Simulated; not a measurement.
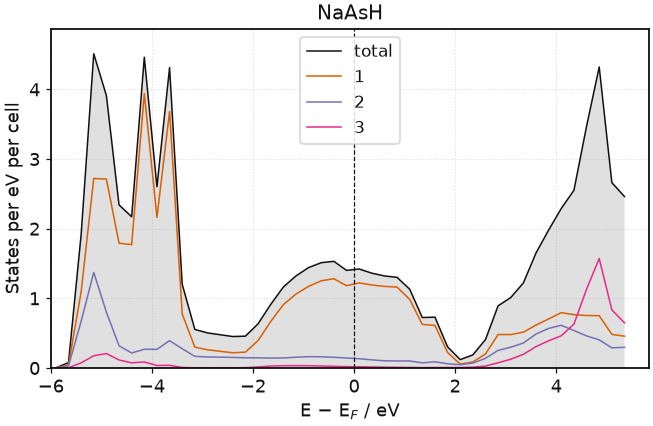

Density of states. Energies are counted from the Fermi level. The partial curves are projected on Löwdin-orthogonalised atomic shells.

System: NaAsH, space group P1, 6 atoms in the cell, a cell with substituted atoms; a = 3.85 Å, b = 3.74 Å, c = 8.88 Å, α = 93.66°, β = 86.38°, γ = 122.34°.

Computed with an electronic-structure code: DFT with a composed functional (r2SCAN exchange, PBE correlation), PAW plane waves, Ueff = 7.7 eV on As p, no spin polarisation, 6×6×2 k mesh, 500 eV cutoff, Fermi-Dirac smearing of 0.1 eV.

**The numbered curves are projections. Which is which? The candidates: As 4p, H 1s, Na 3s.**

1 is As 4p; 2 is H 1s; 3 is Na 3s.

**Metal or insulator, and how many states lie at the Fermi level?**

It is a metal. The density of states at the Fermi level is about 1.4 per eV and cell (mean within 0.25 eV), or 0.23 per atom.

The structure was built from a prototype or by substitution, so it need not be a known phase. The atoms aren't at rest in this cell (largest force 0.8 eV/Å), so the relaxed material can differ.

Cost: the run behind this (6 atoms in its input) took 8.5 min of wall time on one thread (processor not recorded). The program was a development build.
